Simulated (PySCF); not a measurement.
# NMR shielding calculation of C$_{3}$H$_{10}$N$_{2}$Si

System: C$_{3}$H$_{10}$N$_{2}$Si.
Method: GIAO PBE0/pcseg-1 NMR shielding, non-relativistic, IEF-PCM acetone (PySCF 2.14.0).

The geometry comes from this level: GFN2-xTB. It belongs to a series of runs on one base structure; here: solvent acetone; PBE0/pcseg-1; level_shift 0.3. Figures and captions count atoms from 1; the log counts them from 0 in places.

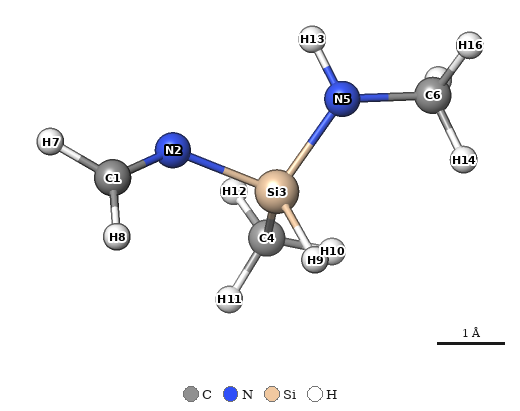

Figure 1. The structure as given in the input (ball-and-stick view, seen at a tilt; atoms are numbered from 1 in the order of the input).

Input:
```
{"job": {"kind": "nmr", "xc": "PBE0", "basis": "pcseg-1", "solvent": "acetone", "pop": false, "scf": {"level_shift": 0.3}}, "charge": 0, "multiplicity": 1}
C      2.619783    -1.244164    -0.320838
N      1.436800    -0.889680    -0.473780
Si     0.381010     0.092954     0.484215
C      0.249951     1.748127    -0.450785
N     -1.045141    -0.867188     0.531288
C     -2.308617    -0.361955     1.004962
H      3.104100    -1.838242    -1.093514
H      3.239977    -1.008174     0.549748
H      0.752033     0.350992     1.884648
H     -0.567074     2.343757    -0.054235
H      1.157832     2.337778    -0.367561
H      0.058158     1.587504    -1.508029
H     -1.161599    -1.562980    -0.189295
H     -2.126920     0.310388     1.840488
H     -2.859063     0.193471     0.235899
H     -2.938829    -1.183644     1.351570
```

The first line tells a small driver script what to run in PySCF; the rest is the geometry in Å.

Hardware: 1 CPU thread, shared host.

Run as:
```bash
OMP_NUM_THREADS=1 python <driver script> task.json out
```

Log:
```
final grid: 121256 points
cycle   1  E = -518.8216573410  dE =  4.971e-01  |g| = 5.272e-01  |ddm| = 3.745e+00
cycle   2  E = -518.8614698268  dE = -3.981e-02  |g| = 4.239e-01  |ddm| = 7.325e-01
cycle   3  E = -518.8958776725  dE = -3.441e-02  |g| = 9.097e-02  |ddm| = 2.412e-01
cycle   4  E = -518.8977756839  dE = -1.898e-03  |g| = 2.490e-02  |ddm| = 8.351e-02
cycle   5  E = -518.8979489495  dE = -1.733e-04  |g| = 5.355e-03  |ddm| = 3.374e-02
cycle   6  E = -518.8979614682  dE = -1.252e-05  |g| = 2.403e-03  |ddm| = 1.305e-02
cycle   7  E = -518.8979642261  dE = -2.758e-06  |g| = 9.552e-04  |ddm| = 6.169e-03
cycle   8  E = -518.8979648335  dE = -6.074e-07  |g| = 3.729e-04  |ddm| = 3.151e-03
cycle   9  E = -518.8979649852  dE = -1.517e-07  |g| = 1.885e-04  |ddm| = 1.625e-03
cycle  10  E = -518.8979650264  dE = -4.114e-08  |g| = 8.866e-05  |ddm| = 8.287e-04
cycle  11  E = -518.8979650371  dE = -1.070e-08  |g| = 4.594e-05  |ddm| = 4.075e-04
cycle  12  E = -518.8979650399  dE = -2.855e-09  |g| = 2.490e-05  |ddm| = 1.992e-04
cycle  13  E = -518.8979650407  dE = -8.260e-10  |g| = 1.422e-05  |ddm| = 1.008e-04
level shift removed, Fock matrix diagonalised once more
converged SCF energy = -518.8979650407

GIAO shielding tensors (ppm)
atom      isotropic    diamagn.    paramagn.     s11        s22        s33       span
  0 C       22.902     252.391    -229.489    -63.973     -9.176    141.854    205.827
  1 N     -119.553     331.086    -450.639   -468.388   -160.375    270.104    738.492
  2 Si     356.547     883.581    -527.034    309.339    358.692    401.612     92.273
  3 C      196.011     255.420     -59.410    189.983    193.409    204.639     14.656
  4 N      253.310     324.543     -71.233    216.558    260.288    283.083     66.525
  5 C      166.971     241.929     -74.958    142.652    161.735    196.525     53.873
  6 H       23.191      28.348      -5.156     21.845     22.922     24.807      2.963
  7 H       22.972      29.389      -6.417     21.085     21.825     26.006      4.922
  8 H       26.703      31.894      -5.192     22.826     25.406     31.876      9.050
  9 H       31.411      31.952      -0.540     26.987     29.815     37.432     10.445
 10 H       31.877      31.125       0.752     27.771     28.742     39.117     11.346
 11 H       31.640      32.570      -0.930     27.677     28.900     38.343     10.666
 12 H       31.443      34.649      -3.206     22.516     29.638     42.175     19.658
 13 H       29.154      28.942       0.212     25.338     27.249     34.874      9.535
 14 H       28.871      28.795       0.077     23.506     27.357     35.751     12.245
 15 H       28.877      26.975       1.902     23.665     26.765     36.201     12.536
```

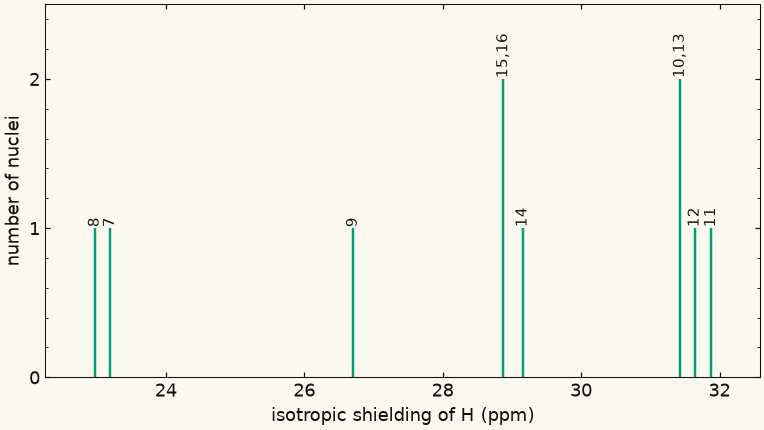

Figure 2. Isotropic shieldings of the hydrogen nuclei in this fixed geometry, labelled by atom number; shielding grows to the right, so chemical shift grows to the left. The least shielded is H8 (23.0 ppm), the most shielded H11 (31.9 ppm).

Summary:

```csv
quantity,value
outcome,converged
total energy,−518.897965 hartree
HOMO,−6.49 eV
LUMO,−0.59 eV
dipole moment,0.66 D
"isotropic shielding, C",22.9 to 196.0 ppm
"isotropic shielding, N",−119.6 to 253.3 ppm
"isotropic shielding, Si",356.5 ppm
"isotropic shielding, H",23.0 to 31.9 ppm
wall time,25 s
peak memory,0.79 GiB
```

Remarks:

Settings chosen away from the usual ones: solvent acetone; PBE0/pcseg-1; level_shift 0.3.

Hardware used: one thread of Arm Neoverse N1. The machine was shared with other jobs.
